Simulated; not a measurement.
## 1T-PtSeTe monolayer: gap against applied field, fitted and tested on a withheld row

System: 1T-PtSeTe monolayer, 1 Te, 1 Pt and 1 Se in the cell. Cell as run: a = 3.846, b = 3.846, c = 20.733 Å, angles 90.0, 90.0, 120.0°, 3 atoms. From the study “1T-PtSeTe monolayer in a perpendicular field”.

Method: plane-wave DFT, PBE-D3(BJ), built-in PAW; response to a field along the normal, atoms held. Semilocal functionals give gaps that are too small, and excitons are not included. The field series itself is without spin-orbit coupling.

The smaller of the gaps on the path and on the k-mesh, counted as 0 under 0.03 eV.

The table, with one value held back:

```tsv
applied field (V/Å)	gap (eV)
-0.2	0.9617
-0.1	0.9596
0	?
0.1	0.9554
0.2	0.9534
0.35	0.9503
```

**Question.** Choose a law, fit it, and give the withheld gap (applied field = 0 V/Å).

**Law.** A field shifts band edges to first order where they sit on different layers and to second order through mixing, so the gap is fitted as a parabola in the field. In symbols, E_g = c0 + c1 F + c2 F², with gap in eV.

**Fit.** Least squares on 5 rows gives c0 = 0.957504, c1 = -0.020829 and c2 = 7.7341e-4.

```tsv
applied field (V/Å)	computed	fit	computed − fit
-0.2	0.9617	0.96170	0.00000
-0.1	0.9596	0.95959	0.00001
0.1	0.9554	0.95543	-0.00003
0.2	0.9534	0.95337	0.00003
0.35	0.9503	0.95031	-0.00001
```

The linear term is -0.0208 eV per V/Å and the quadratic one 7.7e-4 eV per (V/Å)².

**Prediction.** At applied field = 0 V/Å the law predicts 0.95750 eV. The computed value is 0.9575 eV, within one unit of its last digit of the prediction. The row lies between fitted rows, so this is an interpolation. The miss is of the size of the rounding of the printed values.

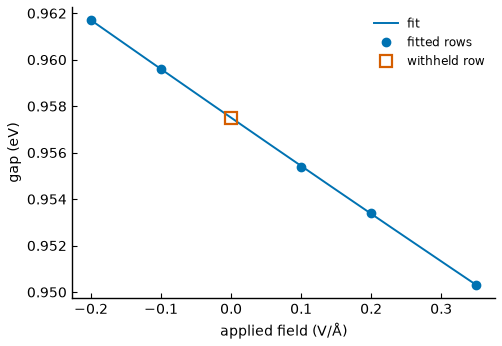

The rows, the fitted law and the withheld row.

Measured cost of this study's runs, whether or not they are used above (PBE-D3(BJ), TePtSe, 3 atoms, k-mesh 12×12×1, cutoff 420 eV), all on 2 threads of Arm Neoverse N1, shared host:

| run | runs | wall time |
| --- | --- | --- |
| SCF, bands and DOS | 2 | 50 to 56 s each |
| SCF and bands | 4 | 32 to 33 s each |

[Logs are printed without paths, hosts, clocks, repeated set-up lines and the standing remarks that a program may print on its own settings, such as how far it seeks lower states.]

[Hosts, paths, dates, database ids (printed as entryN), source tags and the programs' standing remarks are cut or masked in the printed files.]

[Maps of the electrostatic potential energy from the program leave out the sawtooth potential of an applied field or a dipole correction, so their vacuum need not be flat; planar profiles and work functions include it.]
